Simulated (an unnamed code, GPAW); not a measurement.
**BN in line between two Cu chains: relaxation, then transmission at several levels**

Wanted: T(E) of BN in line between two Cu chains at a relaxed geometry in two programs, beside the unrelaxed structure.

Program: GPAW 26.7.0 and the unnamed code. Level of theory: unnamed-code plane waves; relaxation of the junction with the lead ends held, in the first sound run; inputs show where later runs differ. Results are calculated unless marked as measured.

### Step 1. Starting point

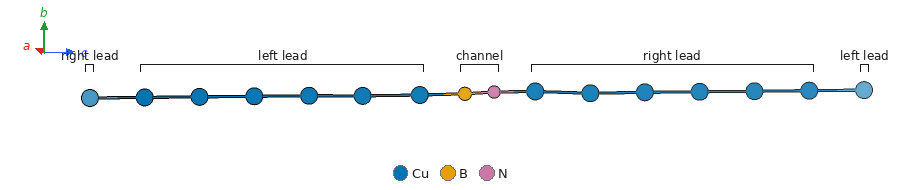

The starting structure, seen from the side, with the c axis across the page (copper blue, boron orange, nitrogen pink). Some periodic images of atoms are drawn too.

The cell holds 14 atoms: 12 Cu, 1 B and 1 N. Its edges and angles: a = 9.000 Å, b = 9.000 Å, c = 30.200 Å, α = 90.0°, β = 90.0°, γ = 90.0°. Regions: left lead, 6 atoms (6 Cu); channel, 2 atoms (1 B and 1 N); right lead, 6 atoms (6 Cu). Vacuum lies along a and b. The structure is stacked along c, and the current runs across the ab planes.

### Step 2. Relaxing the atoms

Transmission follows bond lengths closely, so the atoms between the held lead ends are relaxed first, from a slightly shaken start that lets symmetry break.

input.yaml reads:

```yaml
crystal:
  lattice:
    - [9.0, 0.0, 0.0]
    - [0.0, 9.0, 0.0]
    - [0.0, 0.0, 30.1998]
  atoms:
    - { symbol: Cu, position: [0.5, 0.5, 0.0380797224] }
    - { symbol: Cu, position: [0.5, 0.5, 0.1142391671] }
    - { symbol: Cu, position: [0.5, 0.5, 0.1903986119] }
    - { symbol: Cu, position: [0.5, 0.5, 0.2665580567] }
    - { symbol: Cu, position: [0.5023183992, 0.4967350861, 0.3411544212] }
    - { symbol: Cu, position: [0.4902500981, 0.4988225595, 0.4201162985] }
    - { symbol: B, position: [0.5001102421, 0.5017061468, 0.4832183374] }
    - { symbol: "N", position: [0.4970595138, 0.5088409557, 0.5237151489] }
    - { symbol: Cu, position: [0.5012451769, 0.5091319361, 0.5810095573] }
    - { symbol: Cu, position: [0.5003809817, 0.4982937349, 0.6576148118] }
    - { symbol: Cu, position: [0.5, 0.5, 0.7334419433] }
    - { symbol: Cu, position: [0.5, 0.5, 0.8096013881] }
    - { symbol: Cu, position: [0.5, 0.5, 0.8857608329] }
    - { symbol: Cu, position: [0.5, 0.5, 0.9619202776] }
kpoints:
  mp_grid: { grid: [1, 1, 3] }
hamiltonian:
  xc: pbe
scf:
  occupations: { method: fermi_dirac, width: 0.1 }
relax:
  f_tol: 0.03
  max_steps: 80
  constraints: [{ sites: [0, 1, 2, 3, 10, 11, 12, 13] }]
```

Launch:

```
$ dft run input.yaml --threads 4 --pin off --max-ram 8192MiB --backend cpu --events-out ev --progress --plain --runs-dir out
```

Numbers of over 12 decimals in the logs are rounded to 6 here.

Log:

```text
Engine: dft, x86_64-unknown-linux-gnu
Pseudopotentials: kind: paw
Pseudopotential: Cu, paw, valence charge 19, recommended cutoff 420 eV (normal), Cu.paw
Pseudopotential: B, paw, valence charge 3, recommended cutoff 420 eV (normal), B.paw
Pseudopotential: N, paw, valence charge 5, recommended cutoff 420 eV (normal), N.paw
Functional definition: PBE
  parameter kappa = 0.804
  parameter beta = 0.066725
  exchange = pbe_x(kappa = kappa, mu = beta*pi^2/3)
  correlation = pbe_c(beta = beta)
Crystal: 14 atoms, lattice volume = 2446.184 Å³
Basis set: ecut = 420 eV, 47809 PW (Γ), exchange–correlation on 128×128×432 points (8 copies of the dense FFT grid, shifted against one another)
Bands: 142, of which v1, the nominal top of the filled ones, is band 118 counted from 1 (117 counted from 0)
Symmetry: 1 space group operations
Space group: P1 (ITA 1), of the structure as read, at distance tolerance 1.3e-4 Å
k-points: 2 of 3 (time reversal used)
Non-local potential: Cu, projectors of the file, l = 0: 3, l = 1: 2, l = 2: 3, l = 3: 1
Non-local potential: B, projectors of the file, l = 0: 2, l = 1: 2, l = 2: 1
Non-local potential: N, projectors of the file, l = 0: 2, l = 1: 2, l = 2: 1
PAW form: soft (Blöchl's): semilocal exchange-correlation on the pseudo side does not see the compensation charge
PAW one-centre angular grid: Cu, 590 points (default); XC on 64 Gauss nodes
PAW one-centre angular grid: B, 110 points (default); XC on 64 Gauss nodes
PAW one-centre angular grid: N, 110 points (default); XC on 64 Gauss nodes
Initial density: superposition of atomic densities (neutral atoms: chi_scale 0, normalization atom), corrected by the library's trained network
Initial wavefunctions: pseudopotential atomic-orbital guess
Functional: x = pbe(κ = 0.804, μ = 0.219515), c = pbe(β = 0.066725)
SCF iter   1: F=—  HF=-80017.222393 eV  |F-HF|=—  |Δ(HF+E_count)|=         —  Δρ=8.92e-3  dr2=8.30e0  ethr=1.77e-3  ⟨swp⟩=8.0  Hψ=1212  notcnv=0  defer=4
preconditioner: auto → LDOS  [insulator: Δε(μ)=0.445 eV  Ē_g=5.142 eV  σ=0.100 eV  W_gap=0.72  n_scr=260 (ndim 8)  ℏωp=8.9 eV  f_vac=0.802  D(μ)=17.85/eV (n_scr^D=66)  ε∞_Penn≈4.0  β→1.0]
SCF iter   2: F=—  HF=-80017.817875 eV  |F-HF|=—  |Δ(HF+E_count)|=   5.95e-1  Δρ=2.86e-2  dr2=4.54e1  ethr=1.77e-3  ⟨swp⟩=3.0  Hψ=395  notcnv=0  defer=20  recentre
SCF iter   3: F=—  HF=-80017.025688 eV  |F-HF|=—  |Δ(HF+E_count)|=   7.92e-1  Δρ=6.34e-3  dr2=3.25e0  ethr=1.77e-3  ⟨swp⟩=3.0  Hψ=512  notcnv=0  defer=18
SCF iter   4: F=—  HF=-80016.871215 eV  |F-HF|=—  |Δ(HF+E_count)|=   1.54e-1  Δρ=4.54e-3  dr2=1.42e0  ethr=1.38e-3  ⟨swp⟩=1.0  Hψ=328  notcnv=0  defer=18
SCF iter   5: F=—  HF=-80016.803154 eV  |F-HF|=—  |Δ(HF+E_count)|=   6.81e-2  Δρ=2.04e-3  dr2=1.64e-1  ethr=6.04e-4  ⟨swp⟩=2.0  Hψ=271  notcnv=0  defer=23
SCF iter   6: F=—  HF=-80016.809141 eV  |F-HF|=—  |Δ(HF+E_count)|=   5.99e-3  Δρ=1.40e-3  dr2=8.63e-2  ethr=6.96e-5  ⟨swp⟩=2.0  Hψ=334  notcnv=0  defer=22
SCF iter   7: F=—  HF=-80016.810703 eV  |F-HF|=—  |Δ(HF+E_count)|=   1.56e-3  Δρ=6.09e-4  dr2=1.42e-2  ethr=3.66e-5  ⟨swp⟩=1.0  Hψ=262  notcnv=0  defer=22
SCF iter   8: F=—  HF=-80016.812079 eV  |F-HF|=—  |Δ(HF+E_count)|=   1.38e-3  Δρ=3.95e-4  dr2=5.99e-3  ethr=6.02e-6  ⟨swp⟩=1.0  Hψ=262  notcnv=0  defer=22
SCF iter   9: F=—  HF=-80016.814492 eV  |F-HF|=—  |Δ(HF+E_count)|=   2.41e-3  Δρ=2.38e-4  dr2=1.47e-3  ethr=2.54e-6  ⟨swp⟩=1.0  Hψ=262  notcnv=0  defer=22
SCF iter  10: F=—  HF=-80016.815038 eV  |F-HF|=—  |Δ(HF+E_count)|=   5.47e-4  Δρ=1.50e-4  dr2=5.72e-4  ethr=6.22e-7  ⟨swp⟩=1.0  Hψ=262  notcnv=0  defer=22
SCF iter  11: F=—  HF=-80016.815213 eV  |F-HF|=—  |Δ(HF+E_count)|=   1.75e-4  Δρ=1.19e-4  dr2=5.08e-4  ethr=2.42e-7  ⟨swp⟩=2.0  Hψ=280  notcnv=0  defer=22
SCF iter  12: F=—  HF=-80016.815216 eV  |F-HF|=—  |Δ(HF+E_count)|=   2.88e-6  Δρ=5.58e-5  dr2=1.19e-4  ethr=2.15e-7  ⟨swp⟩=1.0  Hψ=262  notcnv=0  defer=22
SCF iter  13: F=—  HF=-80016.815262 eV  |F-HF|=—  |Δ(HF+E_count)|=   4.53e-5  Δρ=3.59e-5  dr2=3.32e-5  ethr=5.03e-8  ⟨swp⟩=2.0  Hψ=297  notcnv=0  defer=22
SCF iter  14: F=-80016.815308 eV  HF=-80016.815297 eV  |F-HF|=1.18e-5  |Δ(HF+E_count)|=   3.51e-5  Δρ=1.49e-5  dr2=7.27e-6  ethr=9.53e-9  ⟨swp⟩=4.0  Hψ=874  notcnv=0
SCF 1 converged in 14 iterations: F = -80016.815308 eV  dr2 = 7.27e-6
  greatest PAW one-centre occupation: 1.000 electrons in one spin orbital (limit 2), on the Cu atom at site 10 (counted from 0), in its partial waves of l = 0
relax step   1: F+E_penalty+E_count = -80016.81530846 eV  Δ(F+E_penalty+E_count) = +0.000e0 eV  max|allowed force component| = 4.585e0 eV/Å  Δτ_max = 0.0000 Å  (14 SCF iters, dr2 threshold 2.25e-5 eV, accepted)
Initial density: handed on by an earlier stage of this run
Initial wavefunctions: those handed on with the density
iter 1 solved again at ethr=8.20e-4 eV; its pass at ethr=3.10e-3 eV (dr2=1.93e0 eV) is discarded
SCF iter   1: F=—  HF=-80017.030547 eV  |F-HF|=—  |Δ(HF+E_count)|=         —  Δρ=5.25e-3  dr2=1.87e0  ethr=8.20e-4  ⟨swp⟩=2.5  Hψ=865  notcnv=0  defer=20
preconditioner: auto → LDOS  [insulator: Δε(μ)=0.393 eV  Ē_g=5.078 eV  σ=0.100 eV  W_gap=0.63  n_scr=260 (ndim 8)  ℏωp=8.9 eV  f_vac=0.806  D(μ)=16.49/eV (n_scr^D=66)  ε∞_Penn≈4.1  β→1.0]
SCF iter   2: F=—  HF=-80016.915769 eV  |F-HF|=—  |Δ(HF+E_count)|=   1.15e-1  Δρ=2.51e-3  dr2=1.38e-1  ethr=7.94e-4  ⟨swp⟩=2.0  Hψ=288  notcnv=0  defer=20
SCF iter   3: F=—  HF=-80016.982341 eV  |F-HF|=—  |Δ(HF+E_count)|=   6.66e-2  Δρ=3.65e-3  dr2=3.45e-1  ethr=5.83e-5  ⟨swp⟩=2.0  Hψ=528  notcnv=0  defer=20
SCF iter   4: F=—  HF=-80016.964634 eV  |F-HF|=—  |Δ(HF+E_count)|=   1.77e-2  Δρ=1.95e-3  dr2=7.80e-2  ethr=5.83e-5  ⟨swp⟩=2.0  Hψ=542  notcnv=0  defer=20
SCF iter   5: F=—  HF=-80016.961521 eV  |F-HF|=—  |Δ(HF+E_count)|=   3.11e-3  Δρ=1.49e-3  dr2=5.13e-2  ethr=3.31e-5  ⟨swp⟩=1.0  Hψ=264  notcnv=0  defer=20
SCF iter   6: F=—  HF=-80016.957763 eV  |F-HF|=—  |Δ(HF+E_count)|=   3.76e-3  Δρ=9.15e-4  dr2=2.12e-2  ethr=2.17e-5  ⟨swp⟩=1.0  Hψ=264  notcnv=0  defer=20
SCF iter   7: F=—  HF=-80016.953743 eV  |F-HF|=—  |Δ(HF+E_count)|=   4.02e-3  Δρ=4.57e-4  dr2=4.99e-3  ethr=8.97e-6  ⟨swp⟩=2.0  Hψ=266  notcnv=0  defer=20
SCF iter   8: F=—  HF=-80016.956794 eV  |F-HF|=—  |Δ(HF+E_count)|=   3.05e-3  Δρ=2.79e-4  dr2=2.24e-3  ethr=2.12e-6  ⟨swp⟩=1.0  Hψ=264  notcnv=0  defer=20
SCF iter   9: F=—  HF=-80016.958599 eV  |F-HF|=—  |Δ(HF+E_count)|=   1.80e-3  Δρ=2.03e-4  dr2=1.13e-3  ethr=9.48e-7  ⟨swp⟩=1.5  Hψ=265  notcnv=0  defer=20
SCF iter  10: F=—  HF=-80016.958428 eV  |F-HF|=—  |Δ(HF+E_count)|=   1.71e-4  Δρ=1.31e-4  dr2=3.89e-4  ethr=4.79e-7  ⟨swp⟩=1.0  Hψ=264  notcnv=0  defer=20
[...]
SCF iter   5: F=—  HF=-80017.103321 eV  |F-HF|=—  |Δ(HF+E_count)|=   1.43e-2  Δρ=6.24e-4  dr2=1.07e-2  ethr=5.91e-5  ⟨swp⟩=2.0  Hψ=386  notcnv=0  defer=20
SCF iter   6: F=—  HF=-80017.107988 eV  |F-HF|=—  |Δ(HF+E_count)|=   4.67e-3  Δρ=4.38e-4  dr2=6.08e-3  ethr=4.53e-6  ⟨swp⟩=2.0  Hψ=303  notcnv=0  defer=20
SCF iter   7: F=—  HF=-80017.109332 eV  |F-HF|=—  |Δ(HF+E_count)|=   1.34e-3  Δρ=4.88e-4  dr2=5.47e-3  ethr=2.57e-6  ⟨swp⟩=1.0  Hψ=264  notcnv=0  defer=20
SCF iter   8: F=—  HF=-80017.108312 eV  |F-HF|=—  |Δ(HF+E_count)|=   1.02e-3  Δρ=2.21e-4  dr2=1.23e-3  ethr=2.32e-6  ⟨swp⟩=2.0  Hψ=266  notcnv=0  defer=20
SCF iter   9: F=—  HF=-80017.108853 eV  |F-HF|=—  |Δ(HF+E_count)|=   5.41e-4  Δρ=1.44e-4  dr2=5.86e-4  ethr=5.20e-7  ⟨swp⟩=1.0  Hψ=264  notcnv=0  defer=20
SCF iter  10: F=—  HF=-80017.109547 eV  |F-HF|=—  |Δ(HF+E_count)|=   6.93e-4  Δρ=1.52e-4  dr2=4.78e-4  ethr=2.48e-7  ⟨swp⟩=2.0  Hψ=404  notcnv=0  defer=20
SCF iter  11: F=—  HF=-80017.109626 eV  |F-HF|=—  |Δ(HF+E_count)|=   7.93e-5  Δρ=5.86e-5  dr2=9.06e-5  ethr=2.03e-7  ⟨swp⟩=2.5  Hψ=405  notcnv=0  defer=20
SCF iter  12: F=-80017.109680 eV  HF=-80017.109655 eV  |F-HF|=2.50e-5  |Δ(HF+E_count)|=   2.92e-5  Δρ=3.19e-5  dr2=3.03e-5  ethr=3.37e-8  ⟨swp⟩=4.0  Hψ=862  notcnv=0
SCF 3 converged in 12 iterations: F = -80017.109680 eV  dr2 = 3.03e-5
relax step   3: F+E_penalty+E_count = -80017.10968018 eV  Δ(F+E_penalty+E_count) = -1.506e-1 eV  max|allowed force component| = 9.374e-1 eV/Å  Δτ_max = 0.1963 Å  (12 SCF iters, dr2 threshold 7.96e-5 eV, accepted)
[... from here on, the SCF cycles and remarks between the steps are left out ...]
relax step   4: F+E_penalty+E_count = -80017.25762707 eV  Δ(F+E_penalty+E_count) = -1.479e-1 eV  max|allowed force component| = 1.352e0 eV/Å  Δτ_max = 0.1933 Å  (11 SCF iters, dr2 threshold 5.49e-5 eV, accepted)
relax step   5: F+E_penalty+E_count = -80017.32821708 eV  Δ(F+E_penalty+E_count) = -7.059e-2 eV  max|allowed force component| = 4.746e-1 eV/Å  Δτ_max = 0.1949 Å  (9 SCF iters, dr2 threshold 1.00e-4 eV, accepted)
relax step   6: F+E_penalty+E_count = -80017.34088151 eV  Δ(F+E_penalty+E_count) = -1.266e-2 eV  max|allowed force component| = 1.783e-1 eV/Å  Δτ_max = 0.2000 Å  (13 SCF iters, dr2 threshold 2.78e-5 eV, accepted)
relax step   7: F+E_penalty+E_count = -80017.34347728 eV  Δ(F+E_penalty+E_count) = -2.596e-3 eV  max|allowed force component| = 5.998e-2 eV/Å  Δτ_max = 0.0627 Å  (10 SCF iters, dr2 threshold 3.92e-6 eV, accepted)
relax step   8: F+E_penalty+E_count = -80017.34471888 eV  Δ(F+E_penalty+E_count) = -1.242e-3 eV  max|allowed force component| = 3.110e-2 eV/Å  Δτ_max = 0.0354 Å  (11 SCF iters, accepted)
relax step   9: F+E_penalty+E_count = -80017.34562698 eV  Δ(F+E_penalty+E_count) = -9.081e-4 eV  max|allowed force component| = 6.636e-3 eV/Å  Δτ_max = 0.0530 Å  (12 SCF iters, accepted)
relax step  10: F+E_penalty+E_count = -80017.34596134 eV  Δ(F+E_penalty+E_count) = -3.344e-4 eV  max|allowed force component| = 1.685e-2 eV/Å  Δτ_max = 0.0546 Å  (12 SCF iters, accepted)
relax step  11: F+E_penalty+E_count = -80017.34612574 eV  Δ(F+E_penalty+E_count) = -1.644e-4 eV  max|allowed force component| = 2.204e-2 eV/Å  Δτ_max = 0.0368 Å  (11 SCF iters, accepted)
SCF iter   1: F=—  HF=-80017.349694 eV  |F-HF|=—  |Δ(HF+E_count)|=         —  Δρ=8.49e-4  dr2=1.03e-2  ethr=7.08e-5  ⟨swp⟩=3.0  Hψ=526  notcnv=0  defer=23
preconditioner: auto → LDOS  [metal: Δε(μ)=0.071 eV  Ē_g=4.911 eV  σ=0.100 eV  W_gap=0.17  n_scr=260 (ndim 8)  ℏωp=8.9 eV  f_vac=0.803  D(μ)=15.31/eV (n_scr^D=50)  β→1.0]
SCF iter   2: F=—  HF=-80017.346621 eV  |F-HF|=—  |Δ(HF+E_count)|=   3.07e-3  Δρ=3.45e-4  dr2=3.78e-3  ethr=4.36e-6  ⟨swp⟩=2.0  Hψ=540  notcnv=0  defer=23
SCF iter   3: F=—  HF=-80017.345810 eV  |F-HF|=—  |Δ(HF+E_count)|=   8.12e-4  Δρ=2.11e-4  dr2=7.09e-4  ethr=1.60e-6  ⟨swp⟩=2.0  Hψ=429  notcnv=0  defer=23
SCF iter   4: F=—  HF=-80017.345750 eV  |F-HF|=—  |Δ(HF+E_count)|=   5.98e-5  Δρ=1.21e-4  dr2=2.34e-4  ethr=3.01e-7  ⟨swp⟩=2.0  Hψ=479  notcnv=0  defer=23
SCF iter   5: F=—  HF=-80017.345776 eV  |F-HF|=—  |Δ(HF+E_count)|=   2.60e-5  Δρ=4.13e-5  dr2=3.23e-5  ethr=9.91e-8  ⟨swp⟩=2.0  Hψ=347  notcnv=0  defer=23
SCF iter   6: F=—  HF=-80017.346341 eV  |F-HF|=—  |Δ(HF+E_count)|=   5.64e-4  Δρ=1.97e-5  dr2=7.71e-6  ethr=1.37e-8  ⟨swp⟩=2.0  Hψ=369  notcnv=0  defer=23
SCF iter   7: F=—  HF=-80017.346344 eV  |F-HF|=—  |Δ(HF+E_count)|=   3.71e-6  Δρ=7.31e-6  dr2=1.47e-6  ethr=3.27e-9  ⟨swp⟩=2.0  Hψ=375  notcnv=0  defer=23
SCF iter   8: F=—  HF=-80017.346346 eV  |F-HF|=—  |Δ(HF+E_count)|=   2.08e-6  Δρ=4.30e-6  dr2=4.26e-7  ethr=6.22e-10  ⟨swp⟩=2.0  Hψ=399  notcnv=0  defer=23
SCF iter   9: F=—  HF=-80017.346347 eV  |F-HF|=—  |Δ(HF+E_count)|=   1.30e-7  Δρ=2.47e-6  dr2=1.51e-7  ethr=1.80e-10  ⟨swp⟩=2.0  Hψ=329  notcnv=0  defer=23
SCF iter  10: F=-80017.346347 eV  HF=-80017.346347 eV  |F-HF|=5.24e-8  |Δ(HF+E_count)|=   6.51e-8  Δρ=2.01e-6  dr2=9.92e-8  ethr=4.24e-11  ⟨swp⟩=4.0  Hψ=872  notcnv=0
SCF 12 converged in 10 iterations: F = -80017.346347 eV  dr2 = 9.92e-8
relax step  12: F+E_penalty+E_count = -80017.34634653 eV  Δ(F+E_penalty+E_count) = -2.208e-4 eV  max|allowed force component| = 2.510e-2 eV/Å  Δτ_max = 0.0463 Å  (10 SCF iters, accepted)
SCF converged after 10 iterations
Free energy (F): -80017.346347 eV
Harris-Foulkes:  -80017.346347 eV  (|F-HF|=5.24e-8)
Internal energy: -80016.773639 eV  (E = F + TS)
E sigma→0 (E₀):  -80017.059993 eV
Entropy (-TS):   -0.572708 eV (-40.908 meV/atom)
Fermi energy:    -3.989126 eV
--- Per-component energies (eV) ---
  E_band       = -8694.032852
  E_kinetic    = 3766.186851
  E_local      = -120620.626651  (includes V_loc(G=0)·N_el)
  E_nonlocal   = 4850.441750
  E_hartree    = 55191.343462
  E_xc         = -1120.031754
  E_vxc        = -1435.702156  (∫ρ·V_xc dr)
  E_paw        = -20264.574380  (= ΣΔE_a)
  E_vpaw       = -5637.028332  (= ΣTr[D̂ρ^β])
  E_aug_tail   = 0.003500  (compensation charges beyond the density's cutoff)
  E_ewald      = -1819.516416
  E_smearing   = -0.572708  (= −TS)
  E_closure    = 0.000000  (closes the sum)
  Σ components = -80017.346347   (vs F -80017.346347, Δ=0.00e0)
--- Forces (eV/Å), atoms counted from 1 ---
  atom   1  Cu    -0.00573700     0.00331264     0.02511484
  atom   2  Cu    -0.00227206    -0.00009399    -0.00536746
  atom   3  Cu     0.05607746    -0.02259674    -0.00966902
  atom   4  Cu    -0.05195137     0.01236623     0.59725342
  atom   5  Cu    -0.00540034    -0.00007249    -0.00197621
  atom   6  Cu     0.00348009     0.00284594     0.00059944
  atom   7  B      0.00956132    -0.00231554     0.01965986
  atom   8  N     -0.01608593     0.00096369    -0.02509552
  atom   9  Cu     0.00304394     0.00197978     0.00416499
  atom  10  Cu     0.00205376     0.00008350     0.00142490
  atom  11  Cu     0.01110165     0.06279274    -0.56028951
  atom  12  Cu    -0.00403236    -0.06881572    -0.04787874
  atom  13  Cu     0.00070187     0.00204449     0.03687864
  atom  14  Cu    -0.00052725     0.00745496    -0.03481858
  max |Σ_I F_I| component: 5.05e-5 eV/Å
--- Relaxed structure (12 steps of the walk, 12 accepted, 0 SCFs on fresh bases) ---
  F+E_penalty+E_count = -80017.34634653 eV   max|allowed force component| = 2.510e-2 eV/Å
  atoms:
    - { symbol: Cu, position: [0.5, 0.5, 0.038080] }
    - { symbol: Cu, position: [0.5, 0.5, 0.114239] }
    - { symbol: Cu, position: [0.5, 0.5, 0.190399] }
    - { symbol: Cu, position: [0.5, 0.5, 0.2665580567] }
    - { symbol: Cu, position: [0.564664, 0.476102, 0.343287] }
    - { symbol: Cu, position: [0.467529, 0.502553, 0.419868] }
    - { symbol: B, position: [0.498595, 0.492986, 0.483285] }
    - { symbol: N, position: [0.509361, 0.495877, 0.525909] }
    - { symbol: Cu, position: [0.506826, 0.505923, 0.584947] }
    - { symbol: Cu, position: [0.492924, 0.409408, 0.658597] }
    - { symbol: Cu, position: [0.5, 0.5, 0.733442] }
    - { symbol: Cu, position: [0.5, 0.5, 0.809601] }
    - { symbol: Cu, position: [0.5, 0.5, 0.885761] }
    - { symbol: Cu, position: [0.5, 0.5, 0.961920] }
```

Elapsed: 3.8 min, on 4 threads of AMD EPYC 7R43, shared host; peak memory 3.1 GiB.

Step by step:

| step | energy less that of the first step (eV) | largest force component (eV/Å) |
| --- | --- | --- |
| 1 | 0.0000 | 4.5847 |
| 2 | -0.1438 | 1.1283 |
| 3 | -0.2944 | 0.9374 |
| 4 | -0.4423 | 1.3515 |
| 5 | -0.5129 | 0.4746 |
| 6 | -0.5256 | 0.1783 |
| 7 | -0.5282 | 0.0600 |
| 8 | -0.5294 | 0.0311 |
| 9 | -0.5303 | 0.0066 |
| 10 | -0.5307 | 0.0168 |
| 11 | -0.5308 | 0.0220 |
| 12 | -0.5310 | 0.0251 |

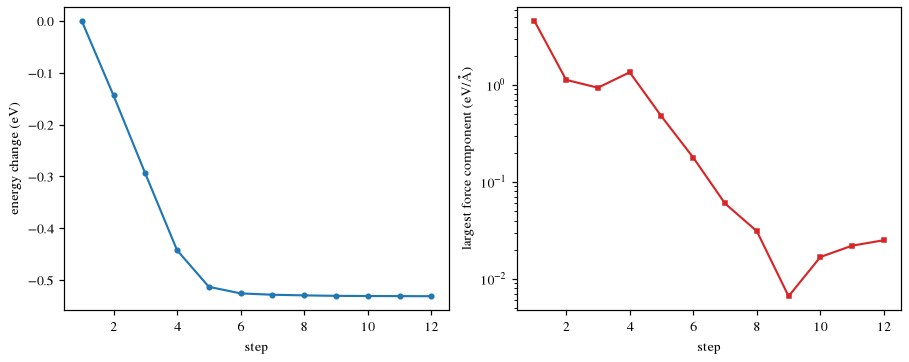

Energy and largest force along the relaxation.

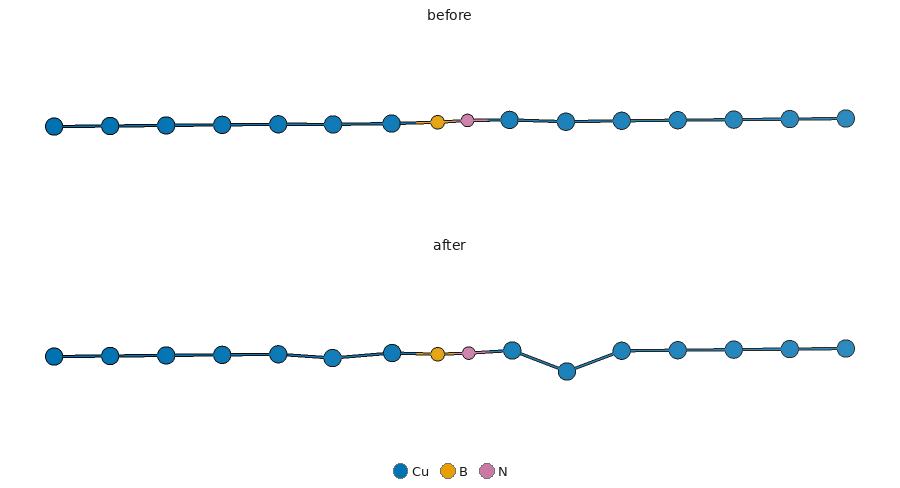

The structure before and after the relaxation, drawn at the same scale.

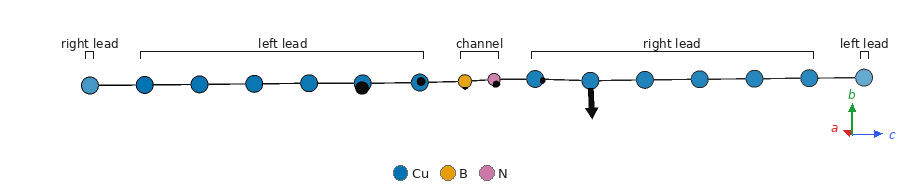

Displacements in the relaxation, exaggerated; the longest in the cell stands for 0.80 Å. Some periodic images of atoms are drawn too.

The atoms that moved most (Å):

| atom | dx | dy | dz | length |
| --- | --- | --- | --- | --- |
| Cu10 | -0.067 | -0.800 | 0.030 | 0.803 |
| Cu5 | 0.561 | -0.186 | 0.064 | 0.595 |
| Cu6 | -0.204 | 0.034 | -0.007 | 0.207 |
| N8 | 0.111 | -0.117 | 0.066 | 0.174 |
| Cu9 | 0.050 | -0.029 | 0.119 | 0.132 |
| B7 | -0.014 | -0.078 | 0.002 | 0.080 |

Numbers from this step:

```yaml
free_energy: -80017.3463 eV
smearing_term_ts: 0.5727 eV
symmetry_operations: 1
```

The relaxation lowered the energy of the cell by 0.531 eV.

(Part 1 of 4 ends here.)

[Logs are printed without paths, hosts, clocks, repeated set-up lines and the standing remarks that a program may print on its own settings, such as how far it seeks lower states.]

[Hosts, paths, dates, database ids (printed as entryN), source tags and the programs' standing remarks are cut or masked in the printed files.]
